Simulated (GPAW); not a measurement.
## Property calculation, with input and output: SiNH$_{2}$F$_{2}$

- system: SiNH$_{2}$F$_{2}$, multiplicity 2
- method: PBE/dzp, UKS, scalar-relativistic datasets (GPAW 26.7.0)

The geometry comes from this level: PBE0-D4/def2-TZVP.

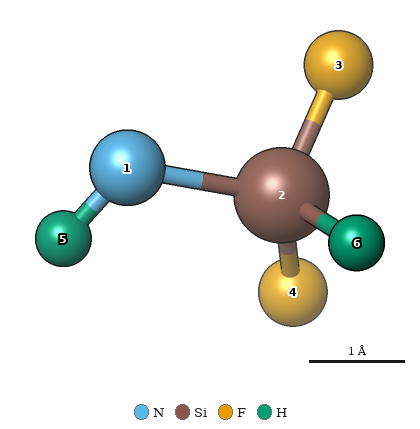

*The structure (ball-and-stick view, seen at a tilt; atoms are numbered from 1 in the order of the input).*

Bond lengths as drawn: F–Si 1.58 to 1.59 Å, H–N 1.02 Å, H–Si 1.47 Å and N–Si 1.73 Å.

## Input (calc.py)
```python
import numpy as np
from ase import Atoms
from ase.units import Debye
from gpaw import GPAW

# Atomic positions
molecule = Atoms("NSiFFHH",
    positions=[[ -0.025400,   1.001700,  -0.903700],
               [  0.188000,  -0.244900,   0.273000],
               [  1.578700,  -0.941400,  -0.004700],
               [ -0.908600,  -1.390200,   0.207400],
               [ -0.977800,   1.156700,  -1.236500],
               [  0.187200,   0.354100,   1.618300]])
molecule.center(vacuum=4.5)
molecule.set_initial_magnetic_moments([0.25, 0.25, 0.25, 0.25, 0.0, 0.0])

# GPAW settings
calc = GPAW(mode="lcao",
            basis="dzp",
            h=0.18,
            xc="PBE",
            occupations={"name": "fermi-dirac", "width": 0.0, "fixmagmom": True},
            maxiter=150,
            symmetry="off",
            txt="-")
molecule.calc = calc

energy = molecule.get_potential_energy()
print(f"Energy                  {energy:.5f} eV")
forces = molecule.get_forces()
print("Forces (eV/Ang)")
for symbol, f in zip(molecule.symbols, forces):
    print(f'{symbol:2} {f[0]:9.4f} {f[1]:9.4f} {f[2]:9.4f}')
dipole = molecule.get_dipole_moment() / Debye
print(f"Dipole = {np.linalg.norm(dipole):.3f} D")
print("Moments:", molecule.get_magnetic_moments().round(3))
```

Command:
```bash
python3 calc.py
```

## Output
```
__  _  _
 | _ |_)|_||  |
 |__||  | ||/\| - 26.7.0

units:  Angstrom and eV
cores:  1
OpenMP: False

Versions:
  Python: 3.12.14
  ASE:    3.29.0
  Numpy:  2.5.5
  Scipy:  1.18.1
  Libxc:  7.0.0

        _gpaw.cpython-312-aarch64-linux-gnu.so

Input parameters:
  mode=LCAO(),
  basis={'default': 'dzp'},
  h=0.18,
  maxiter=150,
  occupations=Occupations(name='fermi-dirac', width=0.0, fixmagmom=True),
  symmetry=Symmetry(point_group=False, time_reversal=False),
  xc=XC(name='PBE')
        .---------------------------.
       /|                           |
      / |                           |
     /  |                           |
    /   |                           |
   /    |                           |
  /     |                           |
 *      |                           |
 |      |                           |
 |      |          H                |
 |      |                           |
 |      |         Si                |
 |      |      FH N  F              |
 |      |                           |
 |      |                           |
 |      .---------------------------.
 |     /                           /
 |    /                           /
 |   /                           /
 |  /                           /
 | /                           /
 |/                           /
 *---------------------------*

Atoms  # Å, Bohr magnetons
|   | symbol |        x |        y |        z |    initial magnetic moments |
|---|--------|----------|----------|----------|-----------------------------|
| 0 |      N | 5.452400 | 6.891900 | 4.832800 | ( 0.0000,  0.0000,  0.2500) |
| 1 |     Si | 5.665800 | 5.645300 | 6.009500 | ( 0.0000,  0.0000,  0.2500) |
| 2 |      F | 7.056500 | 4.948800 | 5.731800 | ( 0.0000,  0.0000,  0.2500) |
| 3 |      F | 4.569200 | 4.500000 | 5.943900 | ( 0.0000,  0.0000,  0.2500) |
| 4 |      H | 4.500000 | 7.046900 | 4.500000 | ( 0.0000,  0.0000,  0.0000) |
| 5 |      H | 5.665000 | 6.244300 | 7.354800 | ( 0.0000,  0.0000,  0.0000) |

Unit cell  # Å
| periodic |         x |         y |         z |   lengths |    angles |
|----------|-----------|-----------|-----------|-----------|-----------|
|       no | 11.556500 |  0.000000 |  0.000000 | 11.556500 | 90.000000 |
|       no |  0.000000 | 11.546900 |  0.000000 | 11.546900 | 90.000000 |
|       no |  0.000000 |  0.000000 | 11.854800 | 11.854800 | 90.000000 |

Number of symmetries: 1
Symmetry operations  # r_c * U_cc + t_c -> r_c
|   | kind |            matrix            |
|---|------|------------------------------|
| 0 |  E   |  1, 0, 0,  0, 1, 0,  0, 0, 1 |

BZ-sampling:
  Number of BZ points: 1
  Number of IBZ points: 1

  Monkhorst-Pack size: [1, 1, 1]
  Monkhorst-Pack shift: [0, 0, 0]

K-points  # in reciprocal-cell coordinates
|   |                                coordinates |     weight |
|---|--------------------------------------------|------------|
| 0 | (  0.00000000,   0.00000000,   0.00000000) | 1.00000000 |

basis functions: 62
Spin-components: 2 (collinear spins)
Bands:           18
Projectors:      26
Spin-degeneracy: 1
Datatype:        <class 'float'>

  Storage: CPU
  Wave functions: 17_856 bytes (17_856 per core)

Parallelization:
  kpt:    1
  domain: 1
  band:   1

Density:
  Valence electrons: 25.0
  Components: 2
  Grid points: [64 64 64]
  Charge: 0.0  # |e|

Potential:
  Grid points: [64 64 64]

species:
  N:
    name:    Nitrogen
    Z:       7.0
    valence: 5
    core:    2
    charge:  0.0  # [|e|]
    file:    N.PBE.gz
    compensation charges:
      type: gauss
      rc: 0.18  # [Å]
      lmax: 2
    cutoffs:
      filter: 1.11  # [Å]
      core: 0.96  # [Å]
    projectors
    | kind |    occ | energy [eV] | rcut [Å] |
    |------|--------|-------------|----------|
    |   2s |  2.000 |     -18.583 |    0.603 |
    |   2p |  3.000 |      -7.089 |    0.529 |
    |    s |        |       8.629 |    0.603 |
    |    p |        |      20.123 |    0.529 |
    |    d |        |       0.000 |    0.577 |

    LCAO basis set for N:
      Name: dzp
      File: N.dzp.basis.gz
      Number of radial functions: 5
      Number of spherical harmonics: 13
        l=0, rc=4.8594 Bohr: 2s-sz confined orbital
        l=1, rc=6.0625 Bohr: 2p-sz confined orbital
        l=0, rc=2.6094 Bohr: 2s-dz split-valence wave
        l=1, rc=3.2656 Bohr: 2p-dz split-valence wave
        l=2, rc=6.0625 Bohr: d-type Gaussian polarization
      Number of RI-basis functions 0

  Si:
    name:    Silicon
    Z:       14.0
    valence: 4
    core:    10
    charge:  0.0  # [|e|]
    file:    Si.PBE.gz
    compensation charges:
      type: gauss
      rc: 0.33  # [Å]
      lmax: 2
    cutoffs:
      filter: 1.86  # [Å]
      core: 2.06  # [Å]
    projectors
    | kind |    occ | energy [eV] | rcut [Å] |
    |------|--------|-------------|----------|
    |   3s |  2.000 |     -10.812 |    1.058 |
    |   3p |  2.000 |      -4.081 |    1.058 |
    |    s |        |      16.399 |    1.058 |
    |    p |        |      23.130 |    1.058 |
    |    d |        |       0.000 |    1.058 |

    LCAO basis set for Si:
      Name: dzp
      File: Si.dzp.basis.gz
      Number of radial functions: 5
      Number of spherical harmonics: 13
        l=0, rc=6.8594 Bohr: 3s-sz confined orbital
        l=1, rc=9.0625 Bohr: 3p-sz confined orbital
        l=0, rc=3.8906 Bohr: 3s-dz split-valence wave
        l=1, rc=5.2344 Bohr: 3p-dz split-valence wave
        l=2, rc=9.0625 Bohr: d-type Gaussian polarization
      Number of RI-basis functions 0

  F:
    name:    Fluorine
    Z:       9.0
    valence: 7
    core:    2
    charge:  0.0  # [|e|]
    file:    F.PBE.gz
    compensation charges:
      type: gauss
      rc: 0.20  # [Å]
      lmax: 2
    cutoffs:
      filter: 1.14  # [Å]
      core: 0.74  # [Å]
    projectors
    | kind |    occ | energy [eV] | rcut [Å] |
    |------|--------|-------------|----------|
    |   2s |  2.000 |     -29.898 |    0.635 |
    |   2p |  5.000 |     -11.110 |    0.635 |
    |    s |        |      -2.687 |    0.635 |
    |    p |        |      16.102 |    0.635 |
    |    d |        |       0.000 |    0.635 |

    LCAO basis set for F:
      Name: dzp
      File: F.dzp.basis.gz
      Number of radial functions: 5
      Number of spherical harmonics: 13
        l=0, rc=3.8594 Bohr: 2s-sz confined orbital
        l=1, rc=4.8750 Bohr: 2p-sz confined orbital
        l=0, rc=2.0156 Bohr: 2s-dz split-valence wave
        l=1, rc=2.6094 Bohr: 2p-dz split-valence wave
        l=2, rc=4.8750 Bohr: d-type Gaussian polarization
      Number of RI-basis functions 0

  H:
    name:    Hydrogen
    Z:       1.0
    valence: 1
    core:    0
    charge:  0.0  # [|e|]
    file:    H.PBE.gz
    compensation charges:
      type: gauss
      rc: 0.15  # [Å]
      lmax: 2
    cutoffs:
      filter: 0.85  # [Å]
      core: 0.53  # [Å]
    projectors
    | kind |    occ | energy [eV] | rcut [Å] |
    |------|--------|-------------|----------|
    |   1s |  1.000 |      -6.494 |    0.476 |
    |    s |        |      20.717 |    0.476 |
    |    p |        |       0.000 |    0.476 |

    LCAO basis set for H:
      Name: dzp
      File: H.dzp.basis.gz
      Number of radial functions: 3
      Number of spherical harmonics: 5
        l=0, rc=6.4219 Bohr: 1s-sz confined orbital
        l=0, rc=3.6094 Bohr: 1s-dz split-valence wave
        l=1, rc=6.4219 Bohr: p-type Gaussian polarization
      Number of RI-basis functions 0

Reference energy: -14821.207649  # eV

eigensolver:
  <gpaw.new.lcao.eigensolver.LCAOEigensolver object at 0xf03e71707f50>
density mixing:
  MSR1-Mixer
  Pratt-step length: 0.05
  Maximum mixing coefficient: 0.75
  Old densities: 10
  SVD Regularization: 0.005
  Good broyden scale: 1.0
  Trust region scale: 1.0
  Backstep threshold: 4.0
  History deletion threshold: 6.0
  Fourier metric: weight=20.0, sigma=0.015

occupation numbers:
  Fixed magnetic moment: 1.000
  # Zero width

FastPoissonSolver using
    Stencil: 6*3+1=19 point O(h^6) finite-difference Laplacian
    FFT axes: []
    FST axes: [np.int64(0), np.int64(1), np.int64(2)]

xc functional:
  name: PBE with 2 nearest neighbor stencil
interpolation: tri-quintic # 5. degree polynomial

        .---------------------------.
       /|                           |
      / |                           |
     /  |                           |
    /   |                           |
   /    |                           |
  /     |                           |
 *      |                           |
 |      |                           |
 |      |          H                |
 |      |                           |
 |      |         Si                |
 |      |      FH N  F              |
 |      |                           |
 |      |                           |
 |      .---------------------------.
 |     /                           /
 |    /                           /
 |   /                           /
 |  /                           /
 | /                           /
 |/                           /
 *---------------------------*

Atoms  # Å, Bohr magnetons
|   | symbol |        x |        y |        z |    initial magnetic moments |
|---|--------|----------|----------|----------|-----------------------------|
| 0 |      N | 5.452400 | 6.891900 | 4.832800 | ( 0.0000,  0.0000,  0.2500) |
| 1 |     Si | 5.665800 | 5.645300 | 6.009500 | ( 0.0000,  0.0000,  0.2500) |
| 2 |      F | 7.056500 | 4.948800 | 5.731800 | ( 0.0000,  0.0000,  0.2500) |
| 3 |      F | 4.569200 | 4.500000 | 5.943900 | ( 0.0000,  0.0000,  0.2500) |
| 4 |      H | 4.500000 | 7.046900 | 4.500000 | ( 0.0000,  0.0000,  0.0000) |
| 5 |      H | 5.665000 | 6.244300 | 7.354800 | ( 0.0000,  0.0000,  0.0000) |

Unit cell  # Å
| periodic |         x |         y |         z |   lengths |    angles |
|----------|-----------|-----------|-----------|-----------|-----------|
|       no | 11.556500 |  0.000000 |  0.000000 | 11.556500 | 90.000000 |
|       no |  0.000000 | 11.546900 |  0.000000 | 11.546900 | 90.000000 |
|       no |  0.000000 |  0.000000 | 11.854800 | 11.854800 | 90.000000 |

Number of symmetries: 1
Symmetry operations  # r_c * U_cc + t_c -> r_c
|   | kind |            matrix            |
|---|------|------------------------------|
| 0 |  E   |  1, 0, 0,  0, 1, 0,  0, 0, 1 |

BZ-sampling:
  Number of BZ points: 1
  Number of IBZ points: 1

  Monkhorst-Pack size: [1, 1, 1]
  Monkhorst-Pack shift: [0, 0, 0]

K-points  # in reciprocal-cell coordinates
|   |                                coordinates |     weight |
|---|--------------------------------------------|------------|
| 0 | (  0.00000000,   0.00000000,   0.00000000) | 1.00000000 |

basis functions: 62
Spin-components: 2 (collinear spins)
Bands:           18
Projectors:      26
Spin-degeneracy: 1
Datatype:        <class 'float'>

  Storage: CPU
  Wave functions: 17_856 bytes (17_856 per core)

Parallelization:
  kpt:    1
  domain: 1
  band:   1

Density:
  Valence electrons: 25.0
  Components: 2
  Grid points: [64 64 64]
  Charge: 0.0  # |e|

Potential:
  Grid points: [64 64 64]

species:
  N:
    name:    Nitrogen
    Z:       7.0
    valence: 5
    core:    2
    charge:  0.0  # [|e|]
    file:    N.PBE.gz
    compensation charges:
      type: gauss
      rc: 0.18  # [Å]
      lmax: 2
    cutoffs:
      filter: 1.11  # [Å]
      core: 0.96  # [Å]
    projectors
    | kind |    occ | energy [eV] | rcut [Å] |
    |------|--------|-------------|----------|
    |   2s |  2.000 |     -18.583 |    0.603 |
    |   2p |  3.000 |      -7.089 |    0.529 |
    |    s |        |       8.629 |    0.603 |
    |    p |        |      20.123 |    0.529 |
    |    d |        |       0.000 |    0.577 |

    LCAO basis set for N:
      Name: dzp
      File: N.dzp.basis.gz
      Number of radial functions: 5
      Number of spherical harmonics: 13
        l=0, rc=4.8594 Bohr: 2s-sz confined orbital
        l=1, rc=6.0625 Bohr: 2p-sz confined orbital
        l=0, rc=2.6094 Bohr: 2s-dz split-valence wave
        l=1, rc=3.2656 Bohr: 2p-dz split-valence wave
        l=2, rc=6.0625 Bohr: d-type Gaussian polarization
      Number of RI-basis functions 0

  Si:
    name:    Silicon
    Z:       14.0
    valence: 4
    core:    10
    charge:  0.0  # [|e|]
    file:    Si.PBE.gz
    compensation charges:
      type: gauss
      rc: 0.33  # [Å]
      lmax: 2
    cutoffs:
      filter: 1.86  # [Å]
      core: 2.06  # [Å]
    projectors
    | kind |    occ | energy [eV] | rcut [Å] |
    |------|--------|-------------|----------|
    |   3s |  2.000 |     -10.812 |    1.058 |
    |   3p |  2.000 |      -4.081 |    1.058 |
    |    s |        |      16.399 |    1.058 |
    |    p |        |      23.130 |    1.058 |
    |    d |        |       0.000 |    1.058 |

    LCAO basis set for Si:
      Name: dzp
      File: Si.dzp.basis.gz
      Number of radial functions: 5
      Number of spherical harmonics: 13
        l=0, rc=6.8594 Bohr: 3s-sz confined orbital
        l=1, rc=9.0625 Bohr: 3p-sz confined orbital
        l=0, rc=3.8906 Bohr: 3s-dz split-valence wave
        l=1, rc=5.2344 Bohr: 3p-dz split-valence wave
        l=2, rc=9.0625 Bohr: d-type Gaussian polarization
      Number of RI-basis functions 0

  F:
    name:    Fluorine
    Z:       9.0
    valence: 7
    core:    2
    charge:  0.0  # [|e|]
    file:    F.PBE.gz
    compensation charges:
      type: gauss
      rc: 0.20  # [Å]
      lmax: 2
    cutoffs:
      filter: 1.14  # [Å]
      core: 0.74  # [Å]
    projectors
    | kind |    occ | energy [eV] | rcut [Å] |
    |------|--------|-------------|----------|
    |   2s |  2.000 |     -29.898 |    0.635 |
    |   2p |  5.000 |     -11.110 |    0.635 |
    |    s |        |      -2.687 |    0.635 |
    |    p |        |      16.102 |    0.635 |
    |    d |        |       0.000 |    0.635 |

    LCAO basis set for F:
      Name: dzp
      File: F.dzp.basis.gz
      Number of radial functions: 5
      Number of spherical harmonics: 13
        l=0, rc=3.8594 Bohr: 2s-sz confined orbital
        l=1, rc=4.8750 Bohr: 2p-sz confined orbital
        l=0, rc=2.0156 Bohr: 2s-dz split-valence wave
        l=1, rc=2.6094 Bohr: 2p-dz split-valence wave
        l=2, rc=4.8750 Bohr: d-type Gaussian polarization
      Number of RI-basis functions 0

  H:
    name:    Hydrogen
    Z:       1.0
    valence: 1
    core:    0
    charge:  0.0  # [|e|]
    file:    H.PBE.gz
    compensation charges:
      type: gauss
      rc: 0.15  # [Å]
      lmax: 2
    cutoffs:
      filter: 0.85  # [Å]
      core: 0.53  # [Å]
    projectors
    | kind |    occ | energy [eV] | rcut [Å] |
    |------|--------|-------------|----------|
    |   1s |  1.000 |      -6.494 |    0.476 |
    |    s |        |      20.717 |    0.476 |
    |    p |        |       0.000 |    0.476 |

    LCAO basis set for H:
      Name: dzp
      File: H.dzp.basis.gz
      Number of radial functions: 3
      Number of spherical harmonics: 5
        l=0, rc=6.4219 Bohr: 1s-sz confined orbital
        l=0, rc=3.6094 Bohr: 1s-dz split-valence wave
        l=1, rc=6.4219 Bohr: p-type Gaussian polarization
      Number of RI-basis functions 0

Reference energy: -14821.207649  # eV

eigensolver:
  <gpaw.new.lcao.eigensolver.LCAOEigensolver object at 0xf03e6f55e5a0>
density mixing:
  MSR1-Mixer
  Pratt-step length: 0.05
  Maximum mixing coefficient: 0.75
  Old densities: 10
  SVD Regularization: 0.005
  Good broyden scale: 1.0
  Trust region scale: 1.0
  Backstep threshold: 4.0
  History deletion threshold: 6.0
  Fourier metric: weight=20.0, sigma=0.015

occupation numbers:
  Fixed magnetic moment: 1.000
  # Zero width

FastPoissonSolver using
    Stencil: 6*3+1=19 point O(h^6) finite-difference Laplacian
    FFT axes: []
    FST axes: [np.int64(0), np.int64(1), np.int64(2)]

xc functional:
  name: PBE with 2 nearest neighbor stencil
interpolation: tri-quintic # 5. degree polynomial

Initialization done in: 5.095 s

convergence criteria:
- Maximum [total energy] change in last 3 cyles: 0.0005 eV / valence electron
- Maximum integral of absolute [dens]ity change: 0.0001 electrons / valence electron
- Maximum integral of absolute [eigenst]ate change: 4e-08 eV^2 / valence electron
maximum number of iterations: 150

SCF iterations
|iter     |     time |      energy | eigst |  dens |  magmom |
|---------|----------|-------------|-------|-------|---------|
|iter:   1| 00:00:05 |  -28.683987 |      c|       |  +0.9989|
|iter:   2| 00:00:07 |  -28.430039 |      c| -0.74 |  +0.9990|
|iter:   3| 00:00:08 |  -27.783672 |      c| -0.77 |  +0.9997|
|iter:   4| 00:00:09 |  -27.839528 |      c| -1.34 |  +0.9999|
|iter:   5| 00:00:10 |  -27.848781 |      c| -1.81 |  +1.0000|
|iter:   6| 00:00:11 |  -27.849367c|      c| -2.37 |  +1.0000|
|iter:   7| 00:00:12 |  -27.849571c|      c| -2.75 |  +1.0000|
|iter:   8| 00:00:13 |  -27.849599c|      c| -3.21 |  +1.0000|
|iter:   9| 00:00:14 |  -27.849601c|      c| -3.72 |  +1.0000|
|iter:  10| 00:00:15 |  -27.849601c|      c| -4.04c|  +1.0000|

Converged in 10 steps
SCF loop duration: 10.005 s (1.000 s/step)
Energy contributions relative to reference atoms: (reference = -14821.207649)

Energy contributions:
  Kinetic:          37.332530
  Coulomb:         -34.907747
  Zero:              0.670378
  External:          0.000000
  Xc:              -30.944762
  Entropy:           0.000000
  Spinorbit:         0.000000
  ----------------------------
  Free energy:     -27.849601
  Extrapolated:    -27.849601

dipole moment: (-0.288930, 0.196896, 0.053229)  # |e|*Ang

Total magnetic moment: (0.000000, 0.000000, 1.000029)

Local magnetic moments
|        x |        y |         z |
|----------|----------|-----------|
| 0.000000 | 0.000000 |  0.322501 |  # N    0
| 0.000000 | 0.000000 |  0.003431 |  # Si   1
| 0.000000 | 0.000000 |  0.006101 |  # F    2
| 0.000000 | 0.000000 |  0.001954 |  # F    3
| 0.000000 | 0.000000 | -0.005191 |  # H    4
| 0.000000 | 0.000000 |  0.012049 |  # H    5

Fermi levels: -2.377, -6.218
Eigenvalues  # (at kpt = [0.000, 0.000, 0.000])
| band index |      eig [eV] | occ [0-1] |      eig [eV] | occ [0-1] |
|------------|---------------|-----------|---------------|-----------|
|          0 |       -30.186 |     1.000 |       -30.174 |     1.000 |
|        ... |               |           |               |           |
|          5 |       -11.710 |     1.000 |       -11.604 |     1.000 |
|          6 |       -11.472 |     1.000 |       -11.365 |     1.000 |
|          7 |       -10.507 |     1.000 |       -10.408 |     1.000 |
|          8 |       -10.099 |     1.000 |       -10.071 |     1.000 |
|          9 |        -9.807 |     1.000 |        -9.786 |     1.000 |
|         10 |        -9.171 |     1.000 |        -8.964 |     1.000 |
|         11 |        -7.930 |     1.000 |        -6.969 |     1.000 |
|         12 |        -7.459 |     1.000 |        -5.468 |     0.000 |
|         13 |         0.713 |     0.000 |         0.758 |     0.000 |
|         14 |         1.095 |     0.000 |         1.394 |     0.000 |
|         15 |         1.233 |     0.000 |         1.430 |     0.000 |
|         16 |         2.886 |     0.000 |         3.088 |     0.000 |
|         17 |         3.223 |     0.000 |         3.473 |     0.000 |

Gap: 6.181 eV
Transition (v -> c):
  (s=1, k=0, n=12, [0.00, 0.00, 0.00]) -> (s=0, k=0, n=13, [0.00, 0.00, 0.00])
No difference between direct/indirect transitions
vacuum-level: 0.000  # V
Energy                  -27.84960 eV

Forces  # eV/Ang
|        x |        y |        z |
|----------|----------|----------|
|  0.98288 |  0.27789 | -0.03457 |  # N    0
| -0.46004 |  1.32525 |  0.23744 |  # Si   1
|  1.61579 | -0.71619 | -0.32777 |  # F    2
| -1.17411 | -1.29130 |  0.02033 |  # F    3
| -1.00213 |  0.12124 | -0.32309 |  # H    4
|  0.02052 |  0.24264 |  0.39101 |  # H    5

Force computation time: 0.343  # s
Forces (eV/Ang)
N     0.9829    0.2779   -0.0346
Si   -0.4600    1.3252    0.2374
F     1.6158   -0.7162   -0.3278
F    -1.1741   -1.2913    0.0203
H    -1.0021    0.1212   -0.3231
H     0.0205    0.2426    0.3910
Dipole = 1.699 D
Moments: [ 0.323  0.003  0.006  0.002 -0.005  0.012]
```

## Results in brief

- outcome: converged
- energy relative to the program's reference atoms: −27.8496 eV
- basis functions: 62
- largest force: 1.798 eV/Å
- dipole moment: 1.70 D
- hardware: 1 thread of Arm Neoverse V1, 24 GiB of memory available, shared host
- wall time: 16 s
- peak memory: 0.94 GiB
